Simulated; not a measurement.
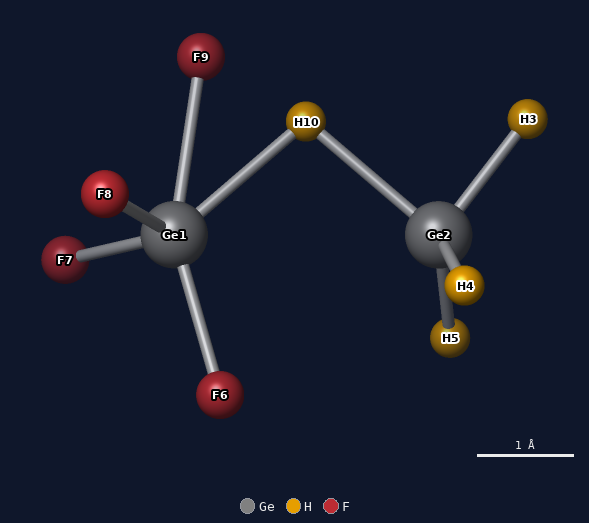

The starting structure (ball-and-stick view, seen at a tilt; atoms are numbered from 1 in the order of the input). Sticks mark near contacts. Bond lengths as drawn: F–Ge 1.73 to 1.95 Å and Ge–H 1.54 to 1.86 Å.

## Ge2H4F4: molecular dynamics (part 1 of 4)

System: Ge2H4F4.
Method: RKS PBE/def2-SVP.

It belongs to a series of runs on one base structure; here: dynamics from the highest image of the converged band. Figures and captions count atoms from 1; the log counts them from 0 in places.

## Input
```yaml
crystal:
  periodic: [false, false, false]
  atoms:
    - { symbol: Ge, position_ang: [-0.383841, 0.004956, 0.052119] }
    - { symbol: Ge, position_ang: [-0.025831, 0.016605, 2.79802] }
    - { symbol: H, position_ang: [-1.113556, -0.138457, 3.899135] }
    - { symbol: H, position_ang: [0.943371, -1.178966, 2.829441] }
    - { symbol: H, position_ang: [0.670716, 1.384787, 2.913917] }
    - { symbol: F, position_ang: [1.357536, 0.205172, 0.281306] }
    - { symbol: F, position_ang: [-0.700659, 1.384569, -0.947402] }
    - { symbol: F, position_ang: [-0.434577, -1.508992, -0.788042] }
    - { symbol: F, position_ang: [-2.244066, -0.107462, 0.618471] }
    - { symbol: H, position_ang: [-1.413492, -0.062213, 1.603235] }
basis:
  gaussian: { orbitals: def2-SVP }
hamiltonian:
  xc: pbe
md:
  timestep: 0.5
  n_steps: 200
  ensemble: nve
  temperature: 100.0
  initial_velocities: maxwell_boltzmann
  seed: 5344
```

Hardware: 4 threads of Arm Neoverse V2, 24 GiB of memory available, shared host.

Run as:
```bash
dft run input.yaml --threads 4 --pin off --max-ram 5120MiB --backend cpu --events-out ev --progress --plain --runs-dir out
```

## What the program printed
```
Engine: dft, aarch64-unknown-linux-gnu
Functional definition: PBE
  parameter kappa = 0.804
  parameter beta = 0.06672455060314922
  exchange = pbe_x(kappa = kappa, mu = beta*pi^2/3)
  correlation = pbe_c(beta = beta)
1526 factors; their error is unknown
mean field evaluation 1: about -123913.8194 eV, gradient 6.7e1 eV
mean field evaluation 2: about -123884.2223 eV, gradient 1.5e2 eV
mean field evaluation 4: about -123920.2682 eV, gradient 1.0e1 eV
mean field evaluation 8: about -123920.4581 eV, gradient 1.3e-1 eV
mean field evaluation 16: about -123920.3581 eV, gradient 1.0e-3 eV
mean field -123920.35806998 eV, -4553.9891628360 hartree, gradient 5.8e-5 eV, S^2 0.000000; 0 other end points of the search recorded, 0 dependent functions left out
the calculation of the forces begins
reference -123920.35810723 eV, -4553.9891642051 hartree; 52, 52 occupied and 88, 88 virtual orbitals, 1526 factors
md step     0: t =     0.00 fs  T =   100.0 K  F+E_penalty+E_count = -123920.35806998 eV  E_kin = 0.103408 eV  conserved = -123920.25466198 eV  (29 SCF iters)
these checks for a lower state are left out or cut short: starts, cluster_reference, orbital_swaps, neighbouring_geometries, increment
1526 factors; their error is unknown
mean field -123920.35741147 eV, -4553.9891386366 hartree, gradient 1.0e-5 eV, S^2 0.000000; 0 other end points of the search recorded, 0 dependent functions left out
the calculation of the forces begins
reference -123920.35744871 eV, -4553.9891400049 hartree; 52, 52 occupied and 88, 88 virtual orbitals, 1526 factors
md step     1: t =     0.50 fs  T =    99.4 K  F+E_penalty+E_count = -123920.35741147 eV  E_kin = 0.102752 eV  conserved = -123920.25465926 eV  (31 SCF iters)
[... from here on the SCF iterations and repeated set-up lines of each step are left out, up to the last step ...]
md step     2: t =     1.00 fs  T =    97.6 K  F+E_penalty+E_count = -123920.35559114 eV  E_kin = 0.100943 eV  conserved = -123920.25464787 eV  (31 SCF iters)
md step     3: t =     1.50 fs  T =    94.9 K  F+E_penalty+E_count = -123920.35279588 eV  E_kin = 0.098167 eV  conserved = -123920.25462850 eV  (31 SCF iters)
md step     4: t =     2.00 fs  T =    91.6 K  F+E_penalty+E_count = -123920.34933150 eV  E_kin = 0.094727 eV  conserved = -123920.25460442 eV  (31 SCF iters)
md step     5: t =     2.50 fs  T =    88.0 K  F+E_penalty+E_count = -123920.34558325 eV  E_kin = 0.091004 eV  conserved = -123920.25457905 eV  (31 SCF iters)
md step     6: t =     3.00 fs  T =    84.5 K  F+E_penalty+E_count = -123920.34196360 eV  E_kin = 0.087409 eV  conserved = -123920.25455483 eV  (31 SCF iters)
md step     7: t =     3.50 fs  T =    81.5 K  F+E_penalty+E_count = -123920.33885820 eV  E_kin = 0.084323 eV  conserved = -123920.25453565 eV  (30 SCF iters)
md step     8: t =     4.00 fs  T =    79.3 K  F+E_penalty+E_count = -123920.33657290 eV  E_kin = 0.082048 eV  conserved = -123920.25452442 eV  (31 SCF iters)
md step     9: t =     4.50 fs  T =    78.1 K  F+E_penalty+E_count = -123920.33529690 eV  E_kin = 0.080776 eV  conserved = -123920.25452041 eV  (31 SCF iters)
md step    10: t =     5.00 fs  T =    77.9 K  F+E_penalty+E_count = -123920.33509650 eV  E_kin = 0.080574 eV  conserved = -123920.25452291 eV  (31 SCF iters)
md step    11: t =     5.50 fs  T =    78.7 K  F+E_penalty+E_count = -123920.33593013 eV  E_kin = 0.081400 eV  conserved = -123920.25453008 eV  (31 SCF iters)
md step    12: t =     6.00 fs  T =    80.4 K  F+E_penalty+E_count = -123920.33768624 eV  E_kin = 0.083148 eV  conserved = -123920.25453833 eV  (30 SCF iters)
md step    13: t =     6.50 fs  T =    82.9 K  F+E_penalty+E_count = -123920.34023700 eV  E_kin = 0.085693 eV  conserved = -123920.25454418 eV  (31 SCF iters)
md step    14: t =     7.00 fs  T =    86.0 K  F+E_penalty+E_count = -123920.34349275 eV  E_kin = 0.088948 eV  conserved = -123920.25454473 eV  (31 SCF iters)
md step    15: t =     7.50 fs  T =    89.8 K  F+E_penalty+E_count = -123920.34744752 eV  E_kin = 0.092909 eV  conserved = -123920.25453841 eV  (31 SCF iters)
md step    16: t =     8.00 fs  T =    94.5 K  F+E_penalty+E_count = -123920.35220576 eV  E_kin = 0.097682 eV  conserved = -123920.25452424 eV  (31 SCF iters)
md step    17: t =     8.50 fs  T =   100.1 K  F+E_penalty+E_count = -123920.35798945 eV  E_kin = 0.103485 eV  conserved = -123920.25450425 eV  (31 SCF iters)
md step    18: t =     9.00 fs  T =   107.0 K  F+E_penalty+E_count = -123920.36511814 eV  E_kin = 0.110636 eV  conserved = -123920.25448234 eV  (30 SCF iters)
md step    19: t =     9.50 fs  T =   115.6 K  F+E_penalty+E_count = -123920.37396453 eV  E_kin = 0.119503 eV  conserved = -123920.25446191 eV  (31 SCF iters)
md step    20: t =    10.00 fs  T =   126.1 K  F+E_penalty+E_count = -123920.38489395 eV  E_kin = 0.130446 eV  conserved = -123920.25444837 eV  (31 SCF iters)
md step    21: t =    10.50 fs  T =   139.0 K  F+E_penalty+E_count = -123920.39818376 eV  E_kin = 0.143736 eV  conserved = -123920.25444800 eV  (31 SCF iters)
md step    22: t =    11.00 fs  T =   154.2 K  F+E_penalty+E_count = -123920.41393229 eV  E_kin = 0.159465 eV  conserved = -123920.25446714 eV  (31 SCF iters)
md step    23: t =    11.50 fs  T =   171.6 K  F+E_penalty+E_count = -123920.43196901 eV  E_kin = 0.177459 eV  conserved = -123920.25451047 eV  (31 SCF iters)
md step    24: t =    12.00 fs  T =   190.7 K  F+E_penalty+E_count = -123920.45178943 eV  E_kin = 0.197211 eV  conserved = -123920.25457883 eV  (30 SCF iters)
md step    25: t =    12.50 fs  T =   210.7 K  F+E_penalty+E_count = -123920.47255461 eV  E_kin = 0.217889 eV  conserved = -123920.25466530 eV  (30 SCF iters)
md step    26: t =    13.00 fs  T =   230.6 K  F+E_penalty+E_count = -123920.49321087 eV  E_kin = 0.238461 eV  conserved = -123920.25474983 eV  (30 SCF iters)
md step    27: t =    13.50 fs  T =   249.5 K  F+E_penalty+E_count = -123920.51278512 eV  E_kin = 0.257984 eV  conserved = -123920.25480080 eV  (29 SCF iters)
md step    28: t =    14.00 fs  T =   267.0 K  F+E_penalty+E_count = -123920.53083700 eV  E_kin = 0.276053 eV  conserved = -123920.25478430 eV  (30 SCF iters)
md step    29: t =    14.50 fs  T =   283.6 K  F+E_penalty+E_count = -123920.54791197 eV  E_kin = 0.293224 eV  conserved = -123920.25468793 eV  (29 SCF iters)
md step    30: t =    15.00 fs  T =   300.9 K  F+E_penalty+E_count = -123920.56566017 eV  E_kin = 0.311115 eV  conserved = -123920.25454565 eV  (29 SCF iters)
md step    31: t =    15.50 fs  T =   320.9 K  F+E_penalty+E_count = -123920.58628274 eV  E_kin = 0.331844 eV  conserved = -123920.25443856 eV  (29 SCF iters)
md step    32: t =    16.00 fs  T =   345.1 K  F+E_penalty+E_count = -123920.61133303 eV  E_kin = 0.356881 eV  conserved = -123920.25445238 eV  (29 SCF iters)
md step    33: t =    16.50 fs  T =   373.2 K  F+E_penalty+E_count = -123920.64051527 eV  E_kin = 0.385904 eV  conserved = -123920.25461103 eV  (30 SCF iters)
md step    34: t =    17.00 fs  T =   402.8 K  F+E_penalty+E_count = -123920.67139774 eV  E_kin = 0.416548 eV  conserved = -123920.25484960 eV  (30 SCF iters)
md step    35: t =    17.50 fs  T =   430.7 K  F+E_penalty+E_count = -123920.70039666 eV  E_kin = 0.445340 eV  conserved = -123920.25505679 eV  (30 SCF iters)
md step    36: t =    18.00 fs  T =   453.8 K  F+E_penalty+E_count = -123920.72442969 eV  E_kin = 0.469285 eV  conserved = -123920.25514483 eV  (30 SCF iters)
md step    37: t =    18.50 fs  T =   471.1 K  F+E_penalty+E_count = -123920.74223009 eV  E_kin = 0.487139 eV  conserved = -123920.25509104 eV  (30 SCF iters)
md step    38: t =    19.00 fs  T =   483.3 K  F+E_penalty+E_count = -123920.75471862 eV  E_kin = 0.499790 eV  conserved = -123920.25492835 eV  (30 SCF iters)
md step    39: t =    19.50 fs  T =   493.0 K  F+E_penalty+E_count = -123920.76452026 eV  E_kin = 0.509804 eV  conserved = -123920.25471603 eV  (30 SCF iters)
md step    40: t =    20.00 fs  T =   503.4 K  F+E_penalty+E_count = -123920.77505406 eV  E_kin = 0.520541 eV  conserved = -123920.25451348 eV  (30 SCF iters)
md step    41: t =    20.50 fs  T =   517.6 K  F+E_penalty+E_count = -123920.78958898 eV  E_kin = 0.535220 eV  conserved = -123920.25436919 eV  (30 SCF iters)
md step    42: t =    21.00 fs  T =   537.8 K  F+E_penalty+E_count = -123920.81045537 eV  E_kin = 0.556136 eV  conserved = -123920.25431937 eV  (29 SCF iters)
md step    43: t =    21.50 fs  T =   564.8 K  F+E_penalty+E_count = -123920.83845311 eV  E_kin = 0.584064 eV  conserved = -123920.25438911 eV  (28 SCF iters)
md step    44: t =    22.00 fs  T =   597.5 K  F+E_penalty+E_count = -123920.87246415 eV  E_kin = 0.617876 eV  conserved = -123920.25458823 eV  (29 SCF iters)
md step    45: t =    22.50 fs  T =   632.9 K  F+E_penalty+E_count = -123920.90935172 eV  E_kin = 0.654457 eV  conserved = -123920.25489486 eV  (27 SCF iters)
md step    46: t =    23.00 fs  T =   666.4 K  F+E_penalty+E_count = -123920.94437350 eV  E_kin = 0.689138 eV  conserved = -123920.25523536 eV  (27 SCF iters)
md step    47: t =    23.50 fs  T =   693.3 K  F+E_penalty+E_count = -123920.97240512 eV  E_kin = 0.716932 eV  conserved = -123920.25547359 eV  (27 SCF iters)
md step    48: t =    24.00 fs  T =   710.4 K  F+E_penalty+E_count = -123920.99006888 eV  E_kin = 0.734623 eV  conserved = -123920.25544555 eV  (27 SCF iters)
md step    49: t =    24.50 fs  T =   718.6 K  F+E_penalty+E_count = -123920.99812676 eV  E_kin = 0.743050 eV  conserved = -123920.25507683 eV  (26 SCF iters)
md step    50: t =    25.00 fs  T =   723.2 K  F+E_penalty+E_count = -123921.00239472 eV  E_kin = 0.747875 eV  conserved = -123920.25451925 eV  (27 SCF iters)
md step    51: t =    25.50 fs  T =   732.2 K  F+E_penalty+E_count = -123921.01130311 eV  E_kin = 0.757169 eV  conserved = -123920.25413374 eV  (27 SCF iters)
md step    52: t =    26.00 fs  T =   750.8 K  F+E_penalty+E_count = -123921.03057691 eV  E_kin = 0.776363 eV  conserved = -123920.25421372 eV  (26 SCF iters)
md step    53: t =    26.50 fs  T =   777.8 K  F+E_penalty+E_count = -123921.05903862 eV  E_kin = 0.804342 eV  conserved = -123920.25469690 eV  (27 SCF iters)
md step    54: t =    27.00 fs  T =   806.8 K  F+E_penalty+E_count = -123921.08951212 eV  E_kin = 0.834286 eV  conserved = -123920.25522576 eV  (27 SCF iters)
md step    55: t =    27.50 fs  T =   830.2 K  F+E_penalty+E_count = -123921.11399241 eV  E_kin = 0.858512 eV  conserved = -123920.25548071 eV  (28 SCF iters)
md step    56: t =    28.00 fs  T =   844.3 K  F+E_penalty+E_count = -123921.12846267 eV  E_kin = 0.873078 eV  conserved = -123920.25538491 eV  (28 SCF iters)
md step    57: t =    28.50 fs  T =   850.2 K  F+E_penalty+E_count = -123921.13424210 eV  E_kin = 0.879183 eV  conserved = -123920.25505893 eV  (27 SCF iters)
md step    58: t =    29.00 fs  T =   852.6 K  F+E_penalty+E_count = -123921.13631035 eV  E_kin = 0.881632 eV  conserved = -123920.25467820 eV  (27 SCF iters)
md step    59: t =    29.50 fs  T =   857.0 K  F+E_penalty+E_count = -123921.14063195 eV  E_kin = 0.886250 eV  conserved = -123920.25438170 eV  (27 SCF iters)
md step    60: t =    30.00 fs  T =   868.1 K  F+E_penalty+E_count = -123921.15192031 eV  E_kin = 0.897670 eV  conserved = -123920.25425080 eV  (30 SCF iters)
md step    61: t =    30.50 fs  T =   887.7 K  F+E_penalty+E_count = -123921.17226694 eV  E_kin = 0.917947 eV  conserved = -123920.25432030 eV  (28 SCF iters)
md step    62: t =    31.00 fs  T =   914.8 K  F+E_penalty+E_count = -123921.20055256 eV  E_kin = 0.945967 eV  conserved = -123920.25458557 eV  (27 SCF iters)
md step    63: t =    31.50 fs  T =   945.4 K  F+E_penalty+E_count = -123921.23255998 eV  E_kin = 0.977568 eV  conserved = -123920.25499195 eV  (27 SCF iters)
md step    64: t =    32.00 fs  T =   973.3 K  F+E_penalty+E_count = -123921.26193622 eV  E_kin = 1.006521 eV  conserved = -123920.25541554 eV  (26 SCF iters)
md step    65: t =    32.50 fs  T =   992.8 K  F+E_penalty+E_count = -123921.28226486 eV  E_kin = 1.026608 eV  conserved = -123920.25565648 eV  (27 SCF iters)
md step    66: t =    33.00 fs  T =  1000.6 K  F+E_penalty+E_count = -123921.29017864 eV  E_kin = 1.034664 eV  conserved = -123920.25551463 eV  (26 SCF iters)
md step    67: t =    33.50 fs  T =   999.3 K  F+E_penalty+E_count = -123921.28826904 eV  E_kin = 1.033309 eV  conserved = -123920.25496050 eV  (27 SCF iters)
md step    68: t =    34.00 fs  T =   997.0 K  F+E_penalty+E_count = -123921.28521769 eV  E_kin = 1.030927 eV  conserved = -123920.25429023 eV  (27 SCF iters)
md step    69: t =    34.50 fs  T =  1003.0 K  F+E_penalty+E_count = -123921.29117241 eV  E_kin = 1.037183 eV  conserved = -123920.25398989 eV  (27 SCF iters)
md step    70: t =    35.00 fs  T =  1021.5 K  F+E_penalty+E_count = -123921.31060900 eV  E_kin = 1.056309 eV  conserved = -123920.25430006 eV  (27 SCF iters)
md step    71: t =    35.50 fs  T =  1048.2 K  F+E_penalty+E_count = -123921.33889587 eV  E_kin = 1.083938 eV  conserved = -123920.25495760 eV  (28 SCF iters)
md step    72: t =    36.00 fs  T =  1074.0 K  F+E_penalty+E_count = -123921.36605945 eV  E_kin = 1.110582 eV  conserved = -123920.25547705 eV  (28 SCF iters)
md step    73: t =    36.50 fs  T =  1091.2 K  F+E_penalty+E_count = -123921.38392715 eV  E_kin = 1.128347 eV  conserved = -123920.25558061 eV  (27 SCF iters)
md step    74: t =    37.00 fs  T =  1097.8 K  F+E_penalty+E_count = -123921.39049515 eV  E_kin = 1.135182 eV  conserved = -123920.25531359 eV  (27 SCF iters)
md step    75: t =    37.50 fs  T =  1097.3 K  F+E_penalty+E_count = -123921.38954504 eV  E_kin = 1.134660 eV  conserved = -123920.25488457 eV  (27 SCF iters)
md step    76: t =    38.00 fs  T =  1095.8 K  F+E_penalty+E_count = -123921.38759512 eV  E_kin = 1.133100 eV  conserved = -123920.25449497 eV  (28 SCF iters)
md step    77: t =    38.50 fs  T =  1099.0 K  F+E_penalty+E_count = -123921.39073295 eV  E_kin = 1.136461 eV  conserved = -123920.25427214 eV  (28 SCF iters)
md step    78: t =    39.00 fs  T =  1110.4 K  F+E_penalty+E_count = -123921.40249422 eV  E_kin = 1.148221 eV  conserved = -123920.25427324 eV  (27 SCF iters)
md step    79: t =    39.50 fs  T =  1129.9 K  F+E_penalty+E_count = -123921.42286749 eV  E_kin = 1.168365 eV  conserved = -123920.25450243 eV  (27 SCF iters)
md step    80: t =    40.00 fs  T =  1154.0 K  F+E_penalty+E_count = -123921.44822903 eV  E_kin = 1.193318 eV  conserved = -123920.25491120 eV  (28 SCF iters)
md step    81: t =    40.50 fs  T =  1176.7 K  F+E_penalty+E_count = -123921.47220983 eV  E_kin = 1.216832 eV  conserved = -123920.25537737 eV  (28 SCF iters)
md step    82: t =    41.00 fs  T =  1191.4 K  F+E_penalty+E_count = -123921.48774015 eV  E_kin = 1.232042 eV  conserved = -123920.25569770 eV  (29 SCF iters)
md step    83: t =    41.50 fs  T =  1194.0 K  F+E_penalty+E_count = -123921.49029507 eV  E_kin = 1.234655 eV  conserved = -123920.25563965 eV  (28 SCF iters)
md step    84: t =    42.00 fs  T =  1185.8 K  F+E_penalty+E_count = -123921.48132481 eV  E_kin = 1.226207 eV  conserved = -123920.25511737 eV  (28 SCF iters)
md step    85: t =    42.50 fs  T =  1174.8 K  F+E_penalty+E_count = -123921.46921496 eV  E_kin = 1.214828 eV  conserved = -123920.25438734 eV  (28 SCF iters)
md step    86: t =    43.00 fs  T =  1171.3 K  F+E_penalty+E_count = -123921.46515492 eV  E_kin = 1.211180 eV  conserved = -123920.25397445 eV  (27 SCF iters)
md step    87: t =    43.50 fs  T =  1180.9 K  F+E_penalty+E_count = -123921.47535817 eV  E_kin = 1.221142 eV  conserved = -123920.25421635 eV  (28 SCF iters)
md step    88: t =    44.00 fs  T =  1200.4 K  F+E_penalty+E_count = -123921.49620565 eV  E_kin = 1.241304 eV  conserved = -123920.25490184 eV  (27 SCF iters)
md step    89: t =    44.50 fs  T =  1220.2 K  F+E_penalty+E_count = -123921.51727338 eV  E_kin = 1.261771 eV  conserved = -123920.25550219 eV  (28 SCF iters)
md step    90: t =    45.00 fs  T =  1231.5 K  F+E_penalty+E_count = -123921.52908961 eV  E_kin = 1.273421 eV  conserved = -123920.25566812 eV  (27 SCF iters)
md step    91: t =    45.50 fs  T =  1231.2 K  F+E_penalty+E_count = -123921.52856725 eV  E_kin = 1.273152 eV  conserved = -123920.25541483 eV  (27 SCF iters)
md step    92: t =    46.00 fs  T =  1222.5 K  F+E_penalty+E_count = -123921.51913769 eV  E_kin = 1.264176 eV  conserved = -123920.25496151 eV  (28 SCF iters)
md step    93: t =    46.50 fs  T =  1211.8 K  F+E_penalty+E_count = -123921.50758894 eV  E_kin = 1.253055 eV  conserved = -123920.25453359 eV  (28 SCF iters)
md step    94: t =    47.00 fs  T =  1205.2 K  F+E_penalty+E_count = -123921.50054312 eV  E_kin = 1.246266 eV  conserved = -123920.25427699 eV  (27 SCF iters)
md step    95: t =    47.50 fs  T =  1206.7 K  F+E_penalty+E_count = -123921.50203567 eV  E_kin = 1.247777 eV  conserved = -123920.25425857 eV  (27 SCF iters)
md step    96: t =    48.00 fs  T =  1216.4 K  F+E_penalty+E_count = -123921.51235546 eV  E_kin = 1.257871 eV  conserved = -123920.25448425 eV  (27 SCF iters)
md step    97: t =    48.50 fs  T =  1231.1 K  F+E_penalty+E_count = -123921.52793492 eV  E_kin = 1.273032 eV  conserved = -123920.25490299 eV  (27 SCF iters)
md step    98: t =    49.00 fs  T =  1244.5 K  F+E_penalty+E_count = -123921.54226219 eV  E_kin = 1.286876 eV  conserved = -123920.25538579 eV  (27 SCF iters)
md step    99: t =    49.50 fs  T =  1249.7 K  F+E_penalty+E_count = -123921.54805328 eV  E_kin = 1.292339 eV  conserved = -123920.25571465 eV  (27 SCF iters)
md step   100: t =    50.00 fs  T =  1242.7 K  F+E_penalty+E_count = -123921.54070675 eV  E_kin = 1.285062 eV  conserved = -123920.25564447 eV  (27 SCF iters)
md step   101: t =    50.50 fs  T =  1225.1 K  F+E_penalty+E_count = -123921.52191582 eV  E_kin = 1.266826 eV  conserved = -123920.25508935 eV  (28 SCF iters)
md step   102: t =    51.00 fs  T =  1205.2 K  F+E_penalty+E_count = -123921.50060203 eV  E_kin = 1.246273 eV  conserved = -123920.25432940 eV  (27 SCF iters)
md step   103: t =    51.50 fs  T =  1193.8 K  F+E_penalty+E_count = -123921.48842297 eV  E_kin = 1.234504 eV  conserved = -123920.25391892 eV  (27 SCF iters)
md step   104: t =    52.00 fs  T =  1196.6 K  F+E_penalty+E_count = -123921.49156618 eV  E_kin = 1.237371 eV  conserved = -123920.25419469 eV  (29 SCF iters)
md step   105: t =    52.50 fs  T =  1209.8 K  F+E_penalty+E_count = -123921.50590603 eV  E_kin = 1.250995 eV  conserved = -123920.25491101 eV  (28 SCF iters)
```

The PBE/def2-SVP dynamics run behind this (10 atoms in its input) needed 4.5 min of wall time on 4 threads of Arm Neoverse V2. The machine was shared with other jobs. The program was a development build.
